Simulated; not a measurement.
# Scatterers in a linear Rh chain, part 2 of 7

Which defect blocks the current most, and in which spin?

DFT PBE, plane waves, PAW; relaxation of a chain's period (the session's first sound run).

So far, absolute moment (μB): step 2 (the relaxed wire) 0.362.

### 3. The perfect wire

This step: DFT PBE, plane waves, PAW; channels and complex bands of a perfect chain.

At the relaxed period the Bloch states of the perfect chain are found at each energy: those that move forward count the open channels, and those that decay describe how a disturbance dies away inside the wire itself. An energy step of 0.035 eV is under the 0.039 eV that the program asks for its thermal average at 300 K.

The input, input.yaml:

```yaml
crystal:
  lattice:
    - [7.5, 0.0, 0.0]
    - [0.0, 7.5, 0.0]
    - [0.0, 0.0, 2.2441243486]
  atoms:
    - { symbol: Rh, position: [0.5, 0.5, 0.0], spin: 0.36 }
magnetization:
  spin_polarized: true
kpoints:
  mp_grid: { grid: [1, 1, 36] }
scf:
  occupations: { method: fermi_dirac, width: 0.05 }
hamiltonian:
  xc: pbe
output:
  transmission:
    e_range: [-2, 2]
    de: 0.035
    kmesh: [1, 1]
    reduced_basis: true
    leads: [[0, 0]]
```

Command:

```bash
> dft run input.yaml --threads 4 --pin off --max-ram 8192MiB --backend cpu --events-out ev --progress --plain --runs-dir out
```

Numbers of over 12 decimals in the logs are rounded to 6 here.

The log of the run:

```text
[...]
Crystal: 1 atoms, lattice volume = 126.232 Å³
Basis set: ecut = 420 eV, 2463 PW (Γ)
Bands: 13, of which v1, the nominal top of the filled ones, is band 9 counted from 1 (8 counted from 0)
Symmetry: 16 space group operations
[...]
k-points: 19 of 36
[...]
Starting moments: Σ|m| = 0.36 μB on 1 of 1 site
[...]
SCF iter  10: F=-6399.676468 eV  HF=-6399.676468 eV  |F-HF|=9.09e-13  |Δ(HF+E_count)|=   1.09e-9  Δρ=3.12e-7 (↑2.38e-7 ↓3.12e-7)  dr2=5.67e-11  dr2_m=3.92e-11  M=0.196 μB ∫|m|=0.201 μB  ethr=2.05e-12  ⟨swp⟩=1.1  Hψ=1485  notcnv=0
SCF 1 converged in 10 iterations: F = -6399.676468 eV  dr2 = 5.67e-11
[...]
transmission: 6 of 36 steps passed
transmission: 9 of 36 steps passed
[...]
transmission: 36 of 36 steps passed
SCF converged after 10 iterations
Magnetization: 0.1961 μB (8.5981 up, 8.4019 down)
Absolute magnetization: 0.1971 μB (∫|ρ↑−ρ↓|, with the PAW one-centre terms)
[...]
Per-site moments (μB) at R_I (Å): [(0.148518, 0.925701)]
Free energy (F): -6399.676468 eV
[...]
Internal energy: -6399.653705 eV  (E = F + TS)
E sigma→0 (E₀):  -6399.665087 eV
Entropy (-TS):   -0.022763 eV (-22.763 meV/atom)
Fermi energy:    -2.327521 eV
[...]
--- Band table (eV; the first three rows and the last of 38) ---
  k-point 0 ↑: bands = [... 5 lower, -3.7906, -3.7859, -3.3673, -1.0080, -1.0080, 0.8611, 0.8611, 2.6590]
  k-point 1 ↑: bands = [... 5 lower, -3.7817, -3.7771, -3.3475, -1.1098, -1.1098, 0.9419, 0.9419, 2.6814]
  k-point 2 ↑: bands = [... 5 lower, -3.7552, -3.7508, -3.2881, -1.3753, -1.3753, 1.1478, 1.1478, 2.7484]
  k-point 18 ↓: bands = [... 5 lower, -6.2967, -2.3022, -2.3000, -1.1278, 3.7713, 7.8485, 8.4529, 8.4529]
--- Transmission ---
  basis      : 497 plane waves across, 3 finite elements along
  points     : 1, standing for a mesh of 1 x 1
  filling    : by the input's occupations and mesh, since the crystals that have channels conduct as metals do. If one of these is a semiconductor, that mesh has misplaced its level
  energies   : 115 from -2.000000 to 1.990000 eV about the Fermi level, 0.035000 eV apart; the leads are filled to 0.000000 eV, and channels, transmission and decay are at -0.005000 eV
  crystal 0  : Rh1, at the sites [0, 0], period 2.2441 Å: whole cells are its period
    offset         : up to 0.0000 Å between an atom of the period and one for which it stands
    filled         : 9.6 meV over the level at which it is neutral
    channels       : 4.000000e0 up, 6.000000e0 down
    conductance    : 6.5240e14 S/m² at 300 K; may be off by some 0.0 % by where its bands' edges are placed, 1.4 % from the distance to neutral
```

The job ended after 16 s (4 threads of Intel Xeon Platinum 8259CL at 2.50GHz (Skylake/Cascade Lake), shared host; peak memory 0.49 GiB; 52 s of CPU time).

This step gave:

```
energy at zero smearing                                   : -6399.6651 eV
total moment                                              : 0.1961 μB
absolute moment                                           : 0.1971 μB
channels at the energy nearest the Fermi level, spin up   : 4
channels at the energy nearest the Fermi level, spin down : 6
conductance of the lead as this run defines it            : 4.736 G₀
band gap                                                  : 0 eV
```

The open channels of the lead by energy, zero at the Fermi level:

```csv
energy (eV),spin up,spin down
-2.000,3,3
-1.510,3,3
-0.985,6,5
-0.495,6,6
-0.005,4,6
0.485,4,4
1.010,4,4
1.500,1,1
```

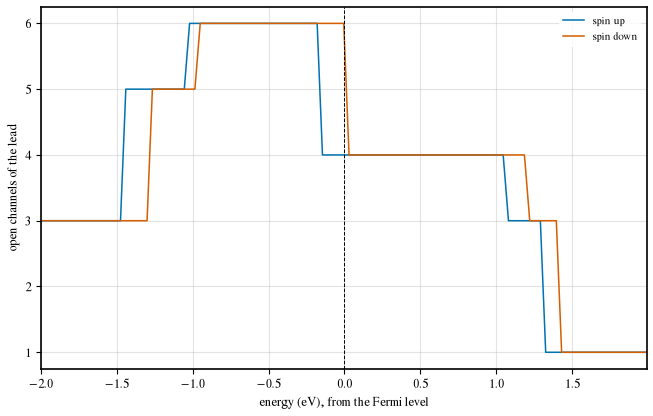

Open channels of the lead against energy.

Spin up; the slowest values at each energy, most degenerate partners merged, listed up to 1.5 1/Å. The Im kz of the slowest decaying states by energy, zero at the Fermi level:

```csv
energy (eV),decay 1 (Å⁻¹),decay 2 (Å⁻¹),decay 3 (Å⁻¹),decay 4 (Å⁻¹)
-2.000,0.544,0.577,0.581,1.34
-1.510,0.178,0.187,0.380,1.29
-0.985,1.24,1.27,1.41,-
-0.495,1.19,1.22,1.36,-
-0.005,0.282,0.283,1.14,1.16
0.485,0.540,0.540,1.08,1.10
1.010,0.684,0.685,1.02,1.04
1.500,0.0973,0.245,0.776,0.776
```

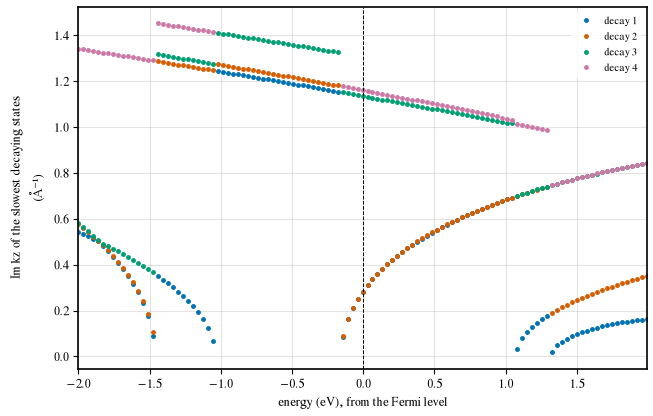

Im kz of the slowest decaying states, plotted against energy.

Spin down; the slowest values at each energy, most degenerate partners merged, listed up to 1.5 1/Å. Im kz of the slowest decaying states against energy, zero at the Fermi level:

```csv
energy (eV),decay 1 (Å⁻¹),decay 2 (Å⁻¹),decay 3 (Å⁻¹),decay 4 (Å⁻¹)
-2.000,0.565,0.648,0.653,1.34
-1.510,0.369,0.377,0.410,1.30
-0.985,0.0789,1.24,1.27,1.41
-0.495,1.19,1.22,1.36,-
-0.005,1.14,1.16,1.31,1.49
0.485,0.463,0.463,1.08,1.10
1.010,0.636,0.637,1.02,1.04
1.500,0.0694,0.206,0.740,0.740
```

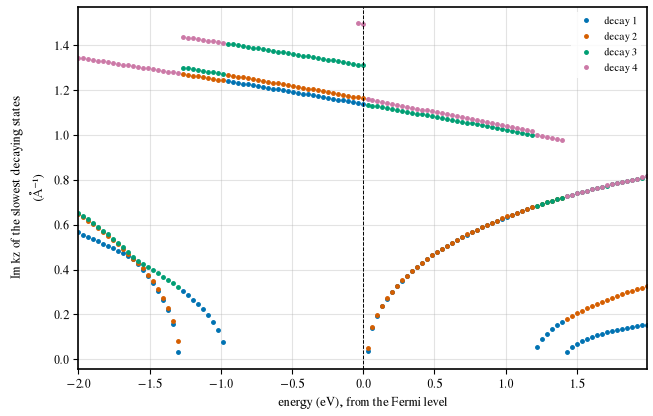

Im kz of the slowest decaying states, plotted against energy.

Site moment by atom:

```csv
atom,site moment (μB)
Rh1,0.149
```

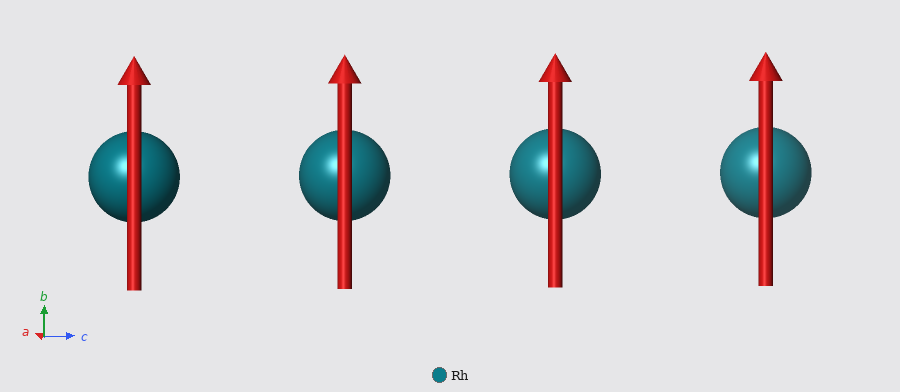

Site moment as arrows, the longest 0.149 μB. Up and down stand for the sign. Arrows give size and sign along the axis of quantisation, drawn up and down the page. 1×1×3 cells are drawn. Some periodic images of atoms are drawn too.

By hand: the program gives 6.5240 × 10^14 S/m² over the cell's cross-section of 56.25 Å² = 5.625 × 10^-19 m², so one cell conducts 3.670 × 10^-4 S. Divided by G0 = 2e²/h = 7.748 × 10^-5 S this is 4.74 G0, a resistance of 2.72 kΩ.

At the computed energy nearest the Fermi level there are 4 spin-up and 6 spin-down channels, and the thermal average gives 4.74 G₀. The absolute moment is 0.20 μB here against 0.36 μB at the end of the relaxation, so the two runs did not end in the same magnetic state.

(Part 2 of 7 ends here.)

[Logs are printed without paths, hosts, clocks, repeated set-up lines and the standing remarks that a program may print on its own settings, such as how far it seeks lower states.]

[Hosts, paths, dates, database ids (printed as entryN), source tags and the programs' standing remarks are cut or masked in the printed files.]
